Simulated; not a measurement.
**CHNOSn: geometry relaxation**

System: CHNOSn.
Method: PBE0/def2-SVP, RKS, core potentials def2-SVP.

Figures and captions count atoms from 1; the log counts them from 0 in places.

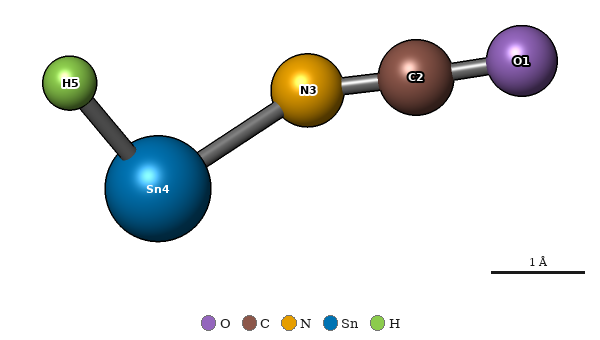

Fig. 1: The starting structure (ball-and-stick view, seen at an oblique angle; atoms are numbered from 1 in the order of the input). Sticks mark near contacts. Bond lengths as drawn: C–N 1.20 Å, C–O 1.17 Å, H–Sn 1.72 Å and N–Sn 2.03 Å.

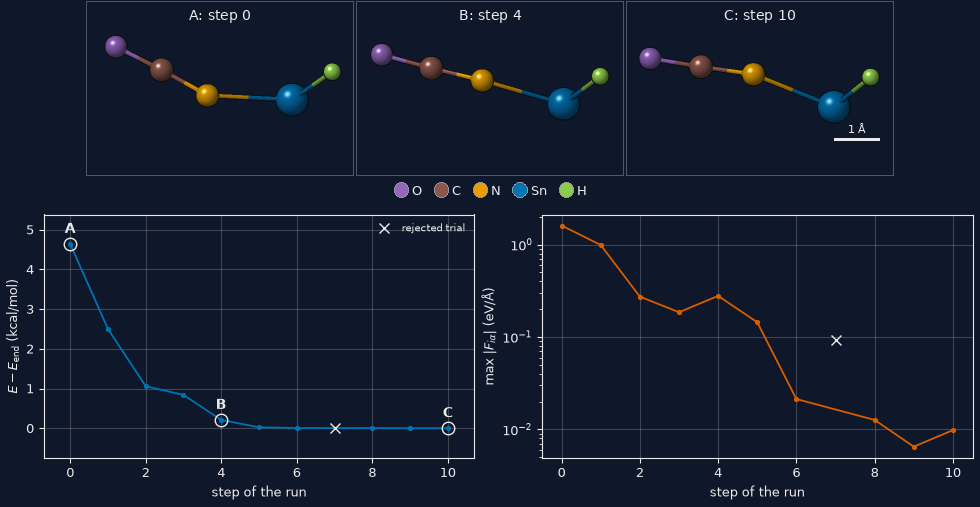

Fig. 2: Frames of the relaxation (ball-and-stick view, seen at a tilt) above the curves, on which the letters mark them (the first geometry is step 0 here and step 1 in the log).

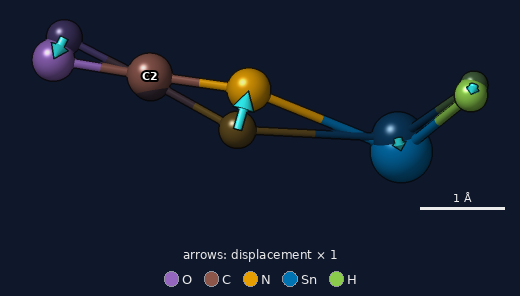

Fig. 3: Start (faint) and end (solid) with the displacements as teal arrows, at true length (ball-and-stick view, seen at a tilt). The two geometries are laid on each other by the best rigid fit. The largest move after the best rigid fit is that of N3, 0.50 Å. By element the largest moves are N 0.50 Å, O 0.30 Å, Sn 0.17 Å, H 0.14 Å, C 0.07 Å. Among the contacts that change: Sn4–H5 1.722 → 1.783 Å, N3–Sn4 2.028 → 2.068 Å, C2–N3 1.200 → 1.205 Å. Among the angles that change: N3–Sn4–H5 104.0° → 92.0°, C2–N3–Sn4 143.1° → 153.2°. After 10 geometry steps the energy has fallen by 4.64 kcal/mol. Largest force component: 1.6 eV/Å at the start, 0.0098 eV/Å at the end. The line search rejected the trial step at point 7 (counted from 0) and went back. (Atoms are counted from 1 in the order of the input.)

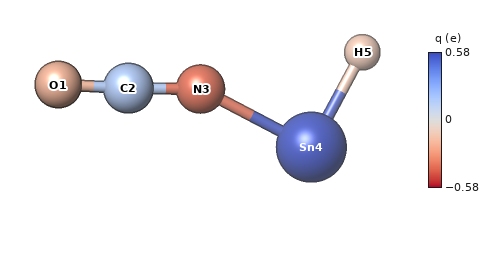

Fig. 4: Mulliken charges, as the colour of each atom (ball-and-stick view, seen at a tilt; atoms are numbered from 1 in the order of the input). By element: O −0.18, C +0.16, N −0.39, Sn +0.55 and H −0.14 e.

The input that produced these results follows, with the program's output.

## Input
```yaml
crystal:
  periodic: [false, false, false]
  atoms:
    - {symbol: O, position_ang: [1.570300, -2.129800, 1.227400]}
    - {symbol: C, position_ang: [1.069400, -1.201300, 0.724700]}
    - {symbol: N, position_ang: [0.608600, -0.217300, 0.215700]}
    - {symbol: Sn, position_ang: [-1.068500, 0.526400, -0.649600]}
    - {symbol: H, position_ang: [-1.663100, 1.659000, 0.502600]}
basis:
  gaussian:
    orbitals: def2-SVP
hamiltonian:
  xc: {name: PBE0}
relax: {}
```

Launch command:
```bash
dft run molecule.yaml --threads 1 --pin off --max-ram 3480MiB --events-out events.jsonl --progress --plain --runs-dir runs
```

## What the program printed
```
The last accepted step is kept in runs//last_step.txt (removed where the run ends without a failure and the disk answers)
Functional definition: PBE0
  name "PBE0"
  parameter a = 0.25
  parameter kappa = 0.804
  parameter beta = 0.06672455060314922
  exchange = (1 - a)*pbe_x(kappa = kappa, mu = beta*pi^2/3) + a*exact_x
  correlation = pbe_c(beta = beta)
890 factors; integrals over basis functions are off by at most 3.2e-4 eV
mean field evaluation 1: about -10408.0760 eV, gradient 4.9e1 eV
mean field evaluation 2: about -10393.3629 eV, gradient 8.8e1 eV
mean field evaluation 4: about -10412.9509 eV, gradient 5.4e0 eV
mean field evaluation 8: about -10413.0500 eV, gradient 2.6e-1 eV
mean field evaluation 16: about -10413.0502 eV, gradient 7.5e-5 eV
mean field -10413.05022346 eV, -382.6725374932 hartree, gradient 7.5e-5 eV, S^2 0.000000; 0 other end points of the search recorded, 0 dependent functions left out
the calculation of the forces begins
reference -10413.05024514 eV, -382.6725382898 hartree; 22, 22 occupied and 51, 51 virtual orbitals, 890 factors
relax step   1: F+E_penalty+E_count = -10413.05022346 eV  Δ(F+E_penalty+E_count) = +0.000e0 eV  max|allowed force component| = 1.607e0 eV/Å  Δτ_max = 0.0000 Å  (27 SCF iters, accepted)
these checks for a lower state are left out or cut short: starts, cluster_reference, orbital_swaps, neighbouring_geometries, increment
890 factors; integrals over basis functions are off by at most 3.5e-4 eV
mean field -10413.14303148 eV, -382.6759481249 hartree, gradient 2.4e-5 eV, S^2 0.000000; 0 other end points of the search recorded, 0 dependent functions left out
the calculation of the forces begins
reference -10413.14305323 eV, -382.6759489242 hartree; 22, 22 occupied and 51, 51 virtual orbitals, 890 factors
relax step   2: F+E_penalty+E_count = -10413.14303148 eV  Δ(F+E_penalty+E_count) = -9.281e-2 eV  max|allowed force component| = 9.907e-1 eV/Å  Δτ_max = 0.1992 Å  (32 SCF iters, accepted)
these checks for a lower state are left out or cut short: starts, cluster_reference, orbital_swaps, neighbouring_geometries, increment
890 factors; integrals over basis functions are off by at most 3.5e-4 eV
mean field -10413.20548108 eV, -382.6782431056 hartree, gradient 2.4e-5 eV, S^2 0.000000; 0 other end points of the search recorded, 0 dependent functions left out
the calculation of the forces begins
reference -10413.20550284 eV, -382.6782439051 hartree; 22, 22 occupied and 51, 51 virtual orbitals, 890 factors
relax step   3: F+E_penalty+E_count = -10413.20548108 eV  Δ(F+E_penalty+E_count) = -6.245e-2 eV  max|allowed force component| = 2.737e-1 eV/Å  Δτ_max = 0.1227 Å  (32 SCF iters, accepted)
these checks for a lower state are left out or cut short: starts, cluster_reference, orbital_swaps, neighbouring_geometries, increment
890 factors; integrals over basis functions are off by at most 3.6e-4 eV
mean field evaluation 32: about -10413.1778 eV, gradient 3.4e-2 eV
mean field -10413.21497725 eV, -382.6785920835 hartree, gradient 1.5e-5 eV, S^2 0.000000; 0 other end points of the search recorded, 0 dependent functions left out
the calculation of the forces begins
reference -10413.21499903 eV, -382.6785928838 hartree; 22, 22 occupied and 51, 51 virtual orbitals, 890 factors
relax step   4: F+E_penalty+E_count = -10413.21497725 eV  Δ(F+E_penalty+E_count) = -9.496e-3 eV  max|allowed force component| = 1.855e-1 eV/Å  Δτ_max = 0.0459 Å  (31 SCF iters, accepted)
these checks for a lower state are left out or cut short: starts, cluster_reference, orbital_swaps, neighbouring_geometries, increment
890 factors; integrals over basis functions are off by at most 4.0e-4 eV
mean field -10413.24234395 eV, -382.6795977910 hartree, gradient 2.1e-5 eV, S^2 0.000000; 0 other end points of the search recorded, 0 dependent functions left out
the calculation of the forces begins
reference -10413.24236581 eV, -382.6795985943 hartree; 22, 22 occupied and 51, 51 virtual orbitals, 890 factors
relax step   5: F+E_penalty+E_count = -10413.24234395 eV  Δ(F+E_penalty+E_count) = -2.737e-2 eV  max|allowed force component| = 2.787e-1 eV/Å  Δτ_max = 0.1995 Å  (30 SCF iters, accepted)
these checks for a lower state are left out or cut short: starts, cluster_reference, orbital_swaps, neighbouring_geometries, increment
890 factors; integrals over basis functions are off by at most 4.2e-4 eV
mean field -10413.25027253 eV, -382.6798891608 hartree, gradient 1.2e-5 eV, S^2 0.000000; 0 other end points of the search recorded, 0 dependent functions left out
the calculation of the forces begins
reference -10413.25029456 eV, -382.6798899706 hartree; 22, 22 occupied and 51, 51 virtual orbitals, 890 factors
relax step   6: F+E_penalty+E_count = -10413.25027253 eV  Δ(F+E_penalty+E_count) = -7.929e-3 eV  max|allowed force component| = 1.446e-1 eV/Å  Δτ_max = 0.1318 Å  (31 SCF iters, accepted)
these checks for a lower state are left out or cut short: starts, cluster_reference, orbital_swaps, neighbouring_geometries, increment
890 factors; integrals over basis functions are off by at most 4.2e-4 eV
mean field -10413.25112198 eV, -382.6799203775 hartree, gradient 1.3e-5 eV, S^2 0.000000; 0 other end points of the search recorded, 0 dependent functions left out
the calculation of the forces begins
reference -10413.25114398 eV, -382.6799211862 hartree; 22, 22 occupied and 51, 51 virtual orbitals, 890 factors
relax step   7: F+E_penalty+E_count = -10413.25112198 eV  Δ(F+E_penalty+E_count) = -8.494e-4 eV  max|allowed force component| = 2.134e-2 eV/Å  Δτ_max = 0.0276 Å  (31 SCF iters, accepted)
these checks for a lower state are left out or cut short: starts, cluster_reference, orbital_swaps, neighbouring_geometries, increment
890 factors; integrals over basis functions are off by at most 4.2e-4 eV
mean field evaluation 64: about -10413.2511 eV, gradient 1.3e-5 eV
mean field -10413.25111980 eV, -382.6799202977 hartree, gradient 1.3e-5 eV, S^2 0.000000; 0 other end points of the search recorded, 0 dependent functions left out
the calculation of the forces begins
reference -10413.25114180 eV, -382.6799211060 hartree; 22, 22 occupied and 51, 51 virtual orbitals, 890 factors
relax step   8: F+E_penalty+E_count = -10413.25111980 eV  Δ(F+E_penalty+E_count) = +2.173e-6 eV  max|allowed force component| = 9.288e-2 eV/Å  Δτ_max = 0.0067 Å  (32 SCF iters, rejected (line search))
these checks for a lower state are left out or cut short: starts, cluster_reference, orbital_swaps, neighbouring_geometries, increment
890 factors; integrals over basis functions are off by at most 4.2e-4 eV
mean field -10413.25119020 eV, -382.6799228847 hartree, gradient 1.1e-5 eV, S^2 0.000000; 0 other end points of the search recorded, 0 dependent functions left out
the calculation of the forces begins
reference -10413.25121220 eV, -382.6799236932 hartree; 22, 22 occupied and 51, 51 virtual orbitals, 890 factors
relax step   9: F+E_penalty+E_count = -10413.25119020 eV  Δ(F+E_penalty+E_count) = -6.822e-5 eV  max|allowed force component| = 1.268e-2 eV/Å  Δτ_max = 0.0033 Å  (25 SCF iters, accepted)
these checks for a lower state are left out or cut short: starts, cluster_reference, orbital_swaps, neighbouring_geometries, increment
890 factors; integrals over basis functions are off by at most 4.2e-4 eV
mean field -10413.25132799 eV, -382.6799279485 hartree, gradient 1.3e-5 eV, S^2 0.000000; 0 other end points of the search recorded, 0 dependent functions left out
the calculation of the forces begins
reference -10413.25134997 eV, -382.6799287563 hartree; 22, 22 occupied and 51, 51 virtual orbitals, 890 factors
relax step  10: F+E_penalty+E_count = -10413.25132799 eV  Δ(F+E_penalty+E_count) = -1.378e-4 eV  max|allowed force component| = 6.517e-3 eV/Å  Δτ_max = 0.0157 Å  (31 SCF iters, accepted)
these checks for a lower state are left out or cut short: starts, cluster_reference, orbital_swaps, neighbouring_geometries, increment
890 factors; integrals over basis functions are off by at most 4.2e-4 eV
mean field -10413.25135784 eV, -382.6799290455 hartree, gradient 1.3e-5 eV, S^2 0.000000; 0 other end points of the search recorded, 0 dependent functions left out
the calculation of the forces begins
reference -10413.25137981 eV, -382.6799298528 hartree; 22, 22 occupied and 51, 51 virtual orbitals, 890 factors
relax step  11: F+E_penalty+E_count = -10413.25135784 eV  Δ(F+E_penalty+E_count) = -2.985e-5 eV  max|allowed force component| = 9.837e-3 eV/Å  Δτ_max = 0.0115 Å  (32 SCF iters, accepted)
890 factors; integrals over basis functions are off by at most 4.2e-4 eV
mean field evaluation 96: about -10413.2514 eV, gradient 3.5e-2 eV
mean field -10413.25135784 eV, -382.6799290455 hartree, gradient 1.3e-5 eV, S^2 0.000000; 1 other end points of the search recorded, 0 dependent functions left out
the calculation of the forces begins
reference -10413.25137981 eV, -382.6799298528 hartree; 22, 22 occupied and 51, 51 virtual orbitals, 890 factors
Total energy: -10413.25137981 eV, -382.6799298528 hartree
Atom 0 at     1.830966    -2.051317     1.088123 Å, force     0.004596    -0.005126     0.001172 eV/Å
Atom 1 at     1.042982    -1.241855     0.775418 Å, force     0.000041    -0.000249     0.001437 eV/Å
Atom 2 at     0.236236    -0.391079     0.496290 Å, force    -0.009716     0.009837    -0.007094 eV/Å
Atom 3 at    -1.080310     0.555620    -0.787639 Å, force     0.005077    -0.005268     0.002384 eV/Å
Atom 4 at    -1.513173     1.765631     0.448608 Å, force     0.000003     0.000807     0.002101 eV/Å
Dipole moment:    -0.471060     0.338598    -0.458355 e Å
```

## Trajectory as extended XYZ (Å, eV, eV/Å), 11 frames, from step=1 to step=11
```
5
Properties=species:S:1:pos:R:3:forces:R:3 step=1 energy=-10413.05022
O     1.5703   -2.1298    1.2274    0.0528  -0.3023   0.0957
C     1.0694   -1.2013    0.7247    0.5307  -0.2468   0.2573
N     0.6086   -0.2173    0.2157   -0.0302   0.4123   0.3771
Sn   -1.0685    0.5264   -0.6496   -0.6497  -0.3530  -1.6075
H    -1.6631    1.6590    0.5026    0.0964   0.4899   0.8774
5
Properties=species:S:1:pos:R:3:forces:R:3 step=2 energy=-10413.14303
O     1.5858   -2.1036    1.2013   -0.1113   0.1010   0.0466
C     1.0375   -1.1663    0.7556    0.1627   0.2120  -0.2728
N     0.5171   -0.1715    0.3018   -0.2064  -0.4607  -0.0575
Sn   -1.1174    0.4845   -0.8380    0.2092   0.4506   0.9907
H    -1.5063    1.5939    0.6001   -0.0543  -0.3029  -0.7070
5
Properties=species:S:1:pos:R:3:forces:R:3 step=3 energy=-10413.20548
O     1.6151   -2.1300    1.1908   -0.0397  -0.0234   0.0479
C     1.0607   -1.1953    0.7514    0.1831   0.1440  -0.1384
N     0.5327   -0.2039    0.3079   -0.2737  -0.1131   0.1019
Sn   -1.1067    0.5118   -0.7574    0.0686  -0.0163  -0.0339
H    -1.5851    1.6543    0.5281    0.0617   0.0088   0.0225
5
Properties=species:S:1:pos:R:3:forces:R:3 step=4 energy=-10413.21498
O     1.6367   -2.1270    1.1738   -0.0723   0.0456   0.0235
C     1.0574   -1.1968    0.7559    0.1765   0.1042  -0.1300
N     0.4988   -0.2106    0.3381   -0.1692  -0.1855   0.1198
Sn   -1.1062    0.5121   -0.7643    0.0454  -0.0055  -0.0322
H    -1.5701    1.6593    0.5173    0.0196   0.0412   0.0189
5
Properties=species:S:1:pos:R:3:forces:R:3 step=5 energy=-10413.24234
O     1.7368   -2.1064    1.1120    0.0482   0.0563  -0.0562
C     1.0593   -1.2156    0.7620    0.1162  -0.2787   0.1714
N     0.3578   -0.2867    0.4570   -0.1401   0.1591  -0.0856
Sn   -1.0888    0.5256   -0.7768   -0.0256   0.0539  -0.0017
H    -1.5485    1.7201    0.4666    0.0012   0.0095  -0.0279
5
Properties=species:S:1:pos:R:3:forces:R:3 step=6 energy=-10413.25027
O     1.8136   -2.0790    1.0660    0.0194  -0.0079   0.0122
C     1.0494   -1.2391    0.7775   -0.1315   0.1446  -0.0514
N     0.2666   -0.3545    0.5239    0.0990  -0.1292   0.0435
Sn   -1.0726    0.5396   -0.7769   -0.0106   0.0196   0.0047
H    -1.5402    1.7700    0.4304    0.0237  -0.0271  -0.0090
5
Properties=species:S:1:pos:R:3:forces:R:3 step=7 energy=-10413.25112
O     1.8243   -2.0642    1.0721   -0.0114   0.0133  -0.0109
C     1.0447   -1.2404    0.7760    0.0083  -0.0020   0.0213
N     0.2471   -0.3732    0.5182    0.0043  -0.0132  -0.0051
Sn   -1.0736    0.5466   -0.7817   -0.0073   0.0049  -0.0101
H    -1.5258    1.7682    0.4361    0.0061  -0.0031   0.0047
5
Properties=species:S:1:pos:R:3:forces:R:3 step=8 energy=-10413.25112 accepted=F
O     1.8242   -2.0614    1.0762    0.0912  -0.0929   0.0321
C     1.0450   -1.2407    0.7762   -0.0859   0.0913  -0.0250
N     0.2466   -0.3765    0.5124   -0.0215   0.0118  -0.0192
Sn   -1.0762    0.5491   -0.7833    0.0146  -0.0159   0.0015
H    -1.5229    1.7665    0.4393    0.0016   0.0056   0.0107
5
Properties=species:S:1:pos:R:3:forces:R:3 step=9 energy=-10413.25119
O     1.8250   -2.0623    1.0734    0.0065  -0.0046   0.0003
C     1.0443   -1.2402    0.7764   -0.0090   0.0127   0.0059
N     0.2453   -0.3751    0.5162    0.0004  -0.0091  -0.0076
Sn   -1.0745    0.5474   -0.7832   -0.0014   0.0035   0.0011
H    -1.5234    1.7672    0.4379    0.0034  -0.0025   0.0004
5
Properties=species:S:1:pos:R:3:forces:R:3 step=10 energy=-10413.25133
O     1.8286   -2.0555    1.0817    0.0000   0.0005   0.0000
C     1.0432   -1.2409    0.7760   -0.0026   0.0039   0.0014
N     0.2393   -0.3843    0.5050   -0.0007  -0.0039  -0.0065
Sn   -1.0781    0.5523   -0.7862    0.0054  -0.0060   0.0009
H    -1.5164    1.7654    0.4443   -0.0022   0.0054   0.0043
5
Properties=species:S:1:pos:R:3:forces:R:3 step=11 energy=-10413.25136
O     1.8310   -2.0513    1.0881    0.0046  -0.0051   0.0012
C     1.0430   -1.2419    0.7754    0.0000  -0.0002   0.0014
N     0.2362   -0.3911    0.4963   -0.0097   0.0098  -0.0071
Sn   -1.0803    0.5556   -0.7876    0.0051  -0.0053   0.0024
H    -1.5132    1.7656    0.4486    0.0000   0.0008   0.0021
```

## Key numbers

- outcome: converged
- total energy: −382.679930 hartree
- basis functions: 73
- largest force: 0.016 eV/Å
- SCF solution under orbital rotations: stable
- dipole moment: 3.55 D
- hardware: 1 thread of Arm Neoverse V1, 24 GiB of memory available, shared host
- wall time: 39 s
- peak memory: 0.17 GiB
